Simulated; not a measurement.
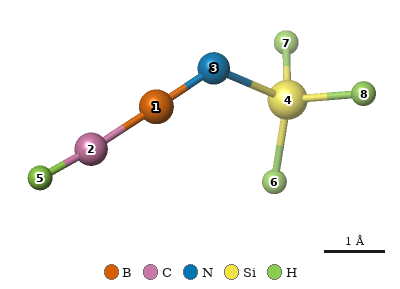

Starting structure of CH4BNSi. The picture is a ball-and-stick view, seen at a tilt.



Theory: RKS PBE-D4/def2-SVP.

Input
```yaml
crystal:
  periodic: [false, false, false]
  atoms:
    - {symbol: B, position_ang: [-0.125280, 0.976635, -0.735348]}
    - {symbol: C, position_ang: [-0.006524, 2.357933, -0.677260]}
    - {symbol: N, position_ang: [-0.235672, -0.244246, -0.806298]}
    - {symbol: Si, position_ang: [0.028206, -1.403278, 0.493243]}
    - {symbol: H, position_ang: [0.063998, 3.415119, -0.708633]}
    - {symbol: H, position_ang: [0.422543, -0.749398, 1.769095]}
    - {symbol: H, position_ang: [-1.246601, -2.142643, 0.650420]}
    - {symbol: H, position_ang: [1.092044, -2.319196, 0.018029]}
basis:
  gaussian: {orbitals: def2-SVP}
hamiltonian: {xc: pbe, dispersion: d4}
relax: {f_tol: 0.03, max_steps: 250}
```

Run as
```bash
dft run in.yaml --threads 2 --pin off --events-out ev --progress --plain --max-ram 4352MiB
```

What does the optimiser find from here?

The largest move after the best rigid fit is that of H5, 1.01 Å. By element the largest moves are H 1.01 Å, N 0.90 Å, B 0.48 Å, C 0.44 Å, Si 0.14 Å. Near-neighbour distances that change, for instance: B1–Si4 2.683 → 3.016 Å, B1–C2 1.388 → 1.479 Å, B1–N3 1.228 → 1.292 Å, C2–H5 1.060 → 1.112 Å. Among the angles between lasting bonds that change: B1–C2–H5 175.8° → 119.2°, B1–N3–Si4 126.7° → 178.8°, C2–B1–N3 179.1° → 169.5°. After 17 accepted moves (18 points after the start) the energy has fallen by 0.623 eV. The largest force component goes from 7.2 to 0.023 eV/Å. The line search rejected the trial step at point 9 of the run, counted from 0.

The structure at the end:

```xyz
8

B    -0.0106    1.3279   -0.4284
C     0.0686    2.7864   -0.6610
N     0.0019    0.1053   -0.0102
Si    0.0360   -1.5154    0.5774
H    -0.2349    3.1958   -1.6493
H     0.4292   -1.5967    2.0263
H    -1.3284   -2.1263    0.3983
H     1.0309   -2.2861   -0.2499
```

The end point in the same view:

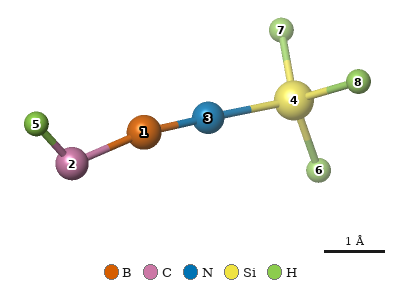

Timing: the run behind this (8 atoms in its input) took 30 s of wall time on 2 threads of Arm Neoverse V1. The host was shared with other jobs. The program was a development build.
